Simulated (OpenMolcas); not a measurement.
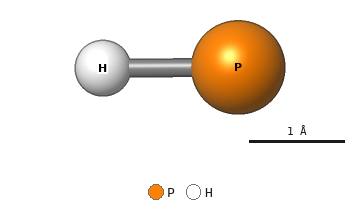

The starting structure (ball-and-stick view, seen at a tilt).

## Geometry relaxation of PH

PH, multiplicity 3, computed with CASSCF/ANO-XS-VDZP, DKH2 (OpenMolcas 26.06).

The run did not end well. The geometry comes from this level: PBE0-D4/def2-TZVP.

## The input
```
>>> EXPORT MOLCAS_PRINT=2

&gateway
  xbas
  P.ANO-XS-VDZP
  H.ANO-XS-VDZP
  End of Basis
  zmat
  P1
  H2 1 1.42829
  End of ZMAT
  finite
>>> COPY $CurrDir/step2.RasOrb $Project.RasOrb
>>> EXPORT MOLCAS_MAXITER=40
>>> Do While

&seward
  relativistic=R02E00

&rasscf
  fileorb=$Project.RasOrb
  spin=3
  nactel=4 0 0
  inactive=6
  ras2=4
  orblisting=Nothing
  orbappear=Compact

&slapaf
>>> EndDo
```

Machine: 1 thread of Intel Xeon @ 2.90GHz (Ice Lake), 64 GiB of memory available, shared host.

Launch command:
```bash
export MOLCAS_MEM=1860
pymolcas step15.inp > step15.log
```

## Log
```
--- Start Module: gateway ---

                                              &GATEWAY

                       available to each process: 1.9 GB of memory, 1 thread

++    Symmetry information:
      ---------------------

                    Character Table for C1

                             E
                    a        1  x, y, xy, Rz, z, xz, Ry, yz, Rx, I
--

++    Basis set information:
      ----------------------

      Basis set label: P.ANO-XS...4S3P1D.

      Electronic valence basis set:
      ------------------
      Associated Effective Charge  15.000000 au
      Associated Actual Charge     15.000000 au
      Nuclear Model: Finite nucleus - Gaussian distribution
        Gaussian exponent, Xi/bohr**(-2):  4.11175E+08

      Shell  nPrim  nBasis  Cartesian Spherical Contaminant
         s      11       4        X
         p       7       3        X
         d       1       1                 X

      Basis set label: H.ANO-XS...2S1P.

      Electronic valence basis set:
      ------------------
      Associated Effective Charge   1.000000 au
      Associated Actual Charge      1.000000 au
      Nuclear Model: Finite nucleus - Gaussian distribution
        Gaussian exponent, Xi/bohr**(-2):  2.12482E+09

      Shell  nPrim  nBasis  Cartesian Spherical Contaminant
         s       4       2        X
         p       1       1        X
--

++    Molecular structure info:
      -------------------------

                    ************************************************
                    **** Cartesian Coordinates / bohr, angstrom ****
                    ************************************************

     Center  Label                x              y              z                     x              y              z
        1      P1               0.000000       0.000000       0.000000              0.000000       0.000000       0.000000
        2      H2               0.000000       0.000000       2.699077              0.000000       0.000000       1.428290
--

            Nuclear Potential Energy              5.55745553 au

--- Stop Module: gateway /rc=_RC_ALL_IS_WELL_ ---

>>> COPY step2.RasOrb step15.RasOrb

>>> EXPORT MOLCAS_MAXITER = 40

--- Start Module: seward ---

                                              &SEWARD

                       available to each process: 1.9 GB of memory, 1 thread

               SEWARD will generate:
                  Multipole Moment integrals up to order  2
                  Kinetic Energy integrals
                  Nuclear Attraction integrals (finite nuclei - Gaussian type)
                  One-Electron Hamiltonian integrals
                  Velocity integrals
                  Relativistic Douglas-Kroll-Hess integrals:
                    - Parametrization         : EXP
                    - DKH order of Hamiltonian: 2
                    - DKH order of Properties : 0
                         - multipole moment operators
                         - electric potential operators
                         - contact operators
                  Orbital angular momentum around (  0.0000   0.0000   0.0851 )
                  Velocity quadrupole around (  0.0000   0.0000   0.0851 )
                  Two-Electron Repulsion integrals

                   Integrals are discarded if absolute value <: 1.00E-14
                   Integral cutoff threshold is set to       <: 1.00E-16

            Nuclear Potential Energy              5.55745553 au

      Basis set specifications :
      Symmetry species         a
      Basis functions           23

--- Stop Module: seward /rc=_RC_ALL_IS_WELL_ ---

--- Start Module: rasscf ---

                                              &RASSCF

                       available to each process: 1.9 GB of memory, 1 thread

      Header of the ONEINT file:
      --------------------------

      OrdInt status: non-squared

      Cartesian coordinates in angstrom:
      -----------------------------------------------------
      No.  Label        X            Y            Z
      -----------------------------------------------------
       1   P1         0.00000000   0.00000000   0.00000000
       2   H2         0.00000000   0.00000000   1.42829000
      -----------------------------------------------------
      Nuclear repulsion energy =    5.55745553

++    Wave function specifications:
      -----------------------------

      Number of closed shell electrons          12
      Number of electrons in active shells       4
      Max number of holes in RAS1 space          0
      Max nr of electrons in RAS3 space          0
      Number of inactive orbitals                6
      Number of active orbitals                  4
      Number of secondary orbitals              13
      Spin quantum number                      1.0
      State symmetry                             1
--

++    Orbital specifications:
      -----------------------

      Symmetry species                           1
                                                 a
      Frozen orbitals                            0
      Inactive orbitals                          6
      Active orbitals                            4
      RAS1 orbitals                              0
      RAS2 orbitals                              4
      RAS3 orbitals                              0
      Secondary orbitals                        13
      Deleted orbitals                           0
      Number of basis functions                 23
--

++    CI expansion specifications:
      ----------------------------

      Number of CSFs                            15
      Number of determinants                    16
      Number of root(s) required                 1
      Root chosen for geometry opt.              1
      CI root used                               1

      highest root included in the CI            1
      max. size of the explicit Hamiltonian     15
--

++    Optimization specifications:
      ----------------------------

      RASSCF algorithm: Conventional
      Maximum number of macro iterations       200
      Maximum number of SX iterations          100
      Threshold for RASSCF energy            1.000E-08
      Threshold for max MO rotation          1.000E-01
      Threshold for max BLB element          1.000E-04
      Level shift parameter                  5.000E-01
      Make Quasi-Newton update
--

      The MO-coefficients are taken from the file:
      step15.RasOrb
      Title: RASSCF average (pseudo-natural) orbitals

      Total molecular charge    0.00

      ************************************************************************************************************************
      *                                            Wave function control section                                             *
      ************************************************************************************************************************

                                         RASSCF iterations: Energy and convergence statistics
                                         ----------------------------------------------------

          iter iter root      energy       change     param      element    value   shift minimum  type update hh:mm:ss
 Nr of preliminary CI iterations:   1
        1   1    8    1  -342.08428953    0.00E+00  -1.71E-01*   7  12 1 -1.68E-02*  0.00   0.00    SX    NO    0:00:00
        2   1    8    1  -342.08848545   -4.20E-03* -5.26E-02    7  20 1  7.32E-03*  0.00   0.00    SX    NO    0:00:00
        3   1    8    1  -342.08927154   -7.86E-04* -4.48E-02    7  20 1  4.13E-03*  0.00   0.00    SX    NO    0:00:00
        4   1    8    1  -342.08974797   -4.76E-04*  5.35E-02    6   7 1  2.69E-03*  0.00   0.00    SX    NO    0:00:00
        5   1    8    1  -342.09028362   -5.36E-04*  6.69E-02    6   7 1  3.19E-03*  0.00   2.50    LS   YES    0:00:00
        6   1    8    1  -342.09100650   -7.23E-04*  8.03E-02    6   7 1  3.51E-03*  0.00   2.50    LS   YES    0:00:00
        7   1    8    1  -342.09184079   -8.34E-04*  2.79E-01*   6  10 1  5.77E-03*  0.00   2.50    QN   YES    0:00:00
        8   1    9    1  -342.09315308   -1.31E-03* -4.25E-02    6  10 1  1.86E-02*  0.00   0.83    QN   YES    0:00:00
        9   1    8    1  -342.09353520   -3.82E-04* -4.54E-02    6  10 1  8.63E-03*  0.00   1.57    QN   YES    0:00:00
       10   1    7    1  -342.09374357   -2.08E-04* -2.59E-02   10  11 1  6.94E-04*  0.00   1.38    QN   YES    0:00:00
       11   1    7    1  -342.09377970   -3.61E-05* -1.26E-02    7  20 1  9.49E-04*  0.00   1.37    QN   YES    0:00:00
       12   1    7    1  -342.09378848   -8.78E-06*  6.02E-03    6  10 1 -6.32E-04*  0.00   1.44    QN   YES    0:00:00
       13   1    6    1  -342.09379072   -2.24E-06* -1.91E-03    6  10 1 -1.49E-04*  0.00   1.25    QN   YES    0:00:00
       14   1    6    1  -342.09379099   -2.77E-07*  4.93E-04    7  20 1 -1.37E-04*  0.00   1.26    QN   YES    0:00:00
       15   1    5    1  -342.09379102   -3.16E-08* -9.55E-05    7  20 1 -4.81E-05   0.00   1.19    QN   YES    0:00:00
       16   1    4    1  -342.09379103   -2.45E-09   2.69E-05    7  20 1 -7.75E-06   0.00   1.17    QN   YES    0:00:00
      Convergence after 16 iterations
       17   1    4    1  -342.09379103   -1.68E-10   2.69E-05    6  12 1 -1.87E-06   0.00   1.17    QN   YES    0:00:00

      ************************************************************************************************************************
                                                      Wave function printout:
                       occupation of active orbitals, and spin coupling of open shells (u,d: Spin up or down)
      ************************************************************************************************************************

      Note: transformation to natural orbitals
      has been made, which may change the order of the CSFs.

      printout of CI-coefficients larger than  0.05 for root  1
      energy=    -342.093791
      conf/sym  1111     Coeff  Weight
             1  2uu0  -0.99238 0.98482
            15  0uu2   0.10785 0.01163

      Natural orbitals and occupation numbers for root  1
      sym 1:   1.973193   1.000000   1.000000   0.026807

      ************************************************************************************************************************
      *                                                    Final results                                                     *
      ************************************************************************************************************************

++    Final optimization conditions:
      ------------------------------

      Average CI energy                            -342.09379103
      RASSCF energy for state  1                   -342.09379103
      Super-CI energy                                -0.00000000
      RASSCF energy change                           -0.00000000
      Max change in MO coefficients              -3.577E-05
      Max non-diagonal density matrix element     2.695E-05
      Maximum BLB matrix element                 -1.870E-06
      (orbital pair   6,  12 in symmetry   1)
      Norm of electronic gradient            3.276E-06
--

      Final state energy(ies):
      ------------------------

::    RASSCF root number  1 Total energy:   -342.09379103
      Von Neumann Entropy (Root   1) =  1.10259

      Mulliken population analysis for root number:  1
      -----------------------------------------------

++    Molecular charges:
      ------------------

      Mulliken charges per centre
      ---------------------------

                P1      H2
      Total   15.0420  0.9580

      N-E     -0.0420  0.0420

      Total electronic charge=   16.000000

      Total            charge=   -0.000000
--

      Expectation values of various properties for root number:  1
      -----------------------------------------------------------

++    Molecular properties:
      ---------------------

      Charge (e):
                      =   -0.0000
      Dipole Moment (debye):
      Origin of the operator (angstrom)=    0.0000    0.0000    0.0450
                   X= -3.5249E-13               Y=  4.0972E-13               Z=  6.4989E-01           Total=  6.4989E-01
      Quadrupole Moment (debye*angstrom):
      Origin of the operator (angstrom)=    0.0000    0.0000    0.0450
                  XX= -1.4104E+01              XY= -6.0210E-15              XZ= -2.2525E-13              YY= -1.4104E+01
                  YZ= -1.8047E-13              ZZ= -1.3952E+01
      In traceless form (debye*angstrom)
                  XX= -7.6041E-02              XY= -9.0315E-15              XZ= -3.3787E-13              YY= -7.6041E-02
                  YZ= -2.7071E-13              ZZ=  1.5208E-01
--

      Mulliken spin population analysis for root number:  1
      ---------------------------------------------------

++    Molecular charges:
      ------------------

      Mulliken spin population per centre
      ---------------------------

                P1      H2
      Total    2.0780 -0.0780

      Total electronic spin=    2.000000
--

      LoProp population analysis for root number:  1
      -----------------------------------------------

++    LoProp analysis:
      ----------------

++    Static properties:
      ------------------

      LoProp Charges per center

                   P1       H2
      Nuclear     15.0000   1.0000
      Electronic -14.9827  -1.0173

      Total        0.0173  -0.0173
--

      Natural Bond Order analysis for root number:  1

++    Natural Bond Order analysis
      ---------------------------
      Based on LoProp computed density
      -------------------------------------------------------------------------------------
      Atom A       Atom B       Bond Order
        P1           H2             0.745
      -------------------------------------------------------------------------------------
      NBO located      1.490 electrons involved in    1 bonds.
      NBO located      0.998 non-bonded electrons on atom P1
      NBO located      1.000 non-bonded electrons on atom P1
      NBO located      1.000 non-bonded electrons on atom P1
      NBO located      1.000 non-bonded electrons on atom P1
      NBO located      1.000 non-bonded electrons on atom P1
      The remaining    1.777 electrons are to be considered as diffuse
--

--

      Average orbitals are written to the RASORB file
      Natural orbitals for root   1 are written to the RASORB.1 file
      Spin density orbitals for root   1 are written to the SPDORB.1 file

--- Stop Module: rasscf /rc=_RC_ALL_IS_WELL_ ---
--- Module rasscf spent 1 second ---

--- Start Module: slapaf ---

                                              &SLAPAF

                       available to each process: 1.9 GB of memory, 1 thread

--- Stop Module: slapaf /rc=_RC_INVOKED_OTHER_MODULE_ ---

--- Start Module: alaska ---

                                              &ALASKA

                       available to each process: 1.9 GB of memory, 1 thread

                     Threshold for contributions to the gradient: 1.000E-07

                    ********************************************
                    * Symmetry Adapted Cartesian Displacements *
                    ********************************************

           Irreducible representation : a
           Basis function(s) of irrep: x, y, xy, Rz, z, xz, Ry, yz, Rx, I

 Basis Label        Type   Center Phase
   1   P1           x         1     1
   2   P1           y         1     1
   3   P1           z         1     1
   4   H2           x         2     1
   5   H2           y         2     1
   6   H2           z         2     1

                     No automatic utilization of translational and rotational invariance of the energy is employed.

 Conventional ERI gradients!

 **************************************************
 *              Molecular gradients               *
 **************************************************

  Irreducible representation: a
 ------------------------------------------------------------------------------------------
                              X                       Y                       Z
 ------------------------------------------------------------------------------------------
  P1                5.59001084144520E-15   -1.01724847774169E-14    1.04940408680809E-02
  H2               -5.59001084144525E-15    1.01724847774169E-14   -1.04940408680809E-02
 ------------------------------------------------------------------------------------------

--- Stop Module: alaska /rc=_RC_ALL_IS_WELL_ ---

--- Start Module: slapaf ---

                                              &SLAPAF

                       available to each process: 1.9 GB of memory, 1 thread

++       Slapaf input parameters:
         ------------------------

 Maximum number of iterations:                40
 Convergence test a la Schlegel.
 Convergence criterion on gradient/para.<=: 3.0E-04
 Convergence criterion on step/parameter<=: 3.0E-04
 Convergence criterion on energy change <=: 0.0E+00
 Parameters for step-restricted optimization
 Maximum step length (initial seed):       3.00E-01

 -RFO activated with parameters:
   Maximum number of data points used in RFO:      5
 Line search is performed

 -Optimization for minimum.
  Optimization method: RS-RFO.

 -Initial Hessian guessed by Hessian Model Function (HMF).
  HMF augmented with weak interactions.

 -Hessian update method: Broyden-Fletcher-Goldfarb-Shanno
  Maximum number of points in Hessian update:  5

 -Relaxation will be done on non-redundant internal coordinates, based on
  force constant weighted redundant internal coordinates.

--

 ******************************************
 * Statistics of the internal coordinates *
 ******************************************
 Translations and Rotations:         0
 Bonds                     :         1
 Angles                    :         0
 Torsions                  :         0
 Out-of-plane angles       :         0

**********************************************************************************************************************
*                                    Energy Statistics for Geometry Optimization                                     *
**********************************************************************************************************************
                       Energy     Grad      Grad              Step                 Estimated   Geom       Hessian
Iter      Energy       Change     Norm      Max    Element    Max     Element     Final Energy Update Update   Index
  1   -342.09379103  0.00000000 0.014841  0.010494 nrc001   0.032939  nrc001     -342.09396386 RS-RFO  None      0

       +----------------------------------+----------------------------------+
       +    Cartesian Displacements       +    Gradient in internals         +
       +  Value      Threshold Converged? +  Value      Threshold Converged? +
 +-----+----------------------------------+----------------------------------+
 + RMS + 1.6469E-02  1.2000E-03     No    + 1.4841E-02  3.0000E-04     No    +
 +-----+----------------------------------+----------------------------------+
 + Max + 1.6469E-02  1.8000E-03     No    + 1.0494E-02  4.5000E-04     No    +
 +-----+----------------------------------+----------------------------------+

 Convergence not reached yet!

*****************************************************************************************************************
*****************************************************************************************************************

++ Geometry section

********************************************************************************
  Geometrical information of the new structure
********************************************************************************

 *********************************************************
 * Nuclear coordinates for the next iteration / bohr     *
 *********************************************************
  ATOM              X               Y               Z
  P1               0.000000        0.000000       -0.016469
  H2               0.000000        0.000000        2.715546

 *********************************************************
 * Nuclear coordinates for the next iteration / angstrom *
 *********************************************************
  ATOM              X               Y               Z
  P1               0.000000        0.000000       -0.008715
  H2               0.000000        0.000000        1.437005

                    ***************************************
                    *    InterNuclear Distances / bohr    *
                    ***************************************

               1 P1            2 H2
    1 P1       0.000000
    2 H2       2.732016        0.000000

                    *******************************************
                    *    InterNuclear Distances / angstrom    *
                    *******************************************

               1 P1            2 H2
    1 P1       0.000000
    2 H2       1.445720        0.000000
--

--- Stop Module: slapaf /rc=-6 ---

.########################.
.# Non-zero return code #.
.########################.

    Timing: Wall=2.59 User=1.89 System=0.39
```

## What the run reported

| quantity | value |
| --- | --- |
| outcome | ended with an error |
| basis functions | 23 |
| wall time | 2.9 s |
| peak memory | 0.37 GiB |

The run ended with an error.
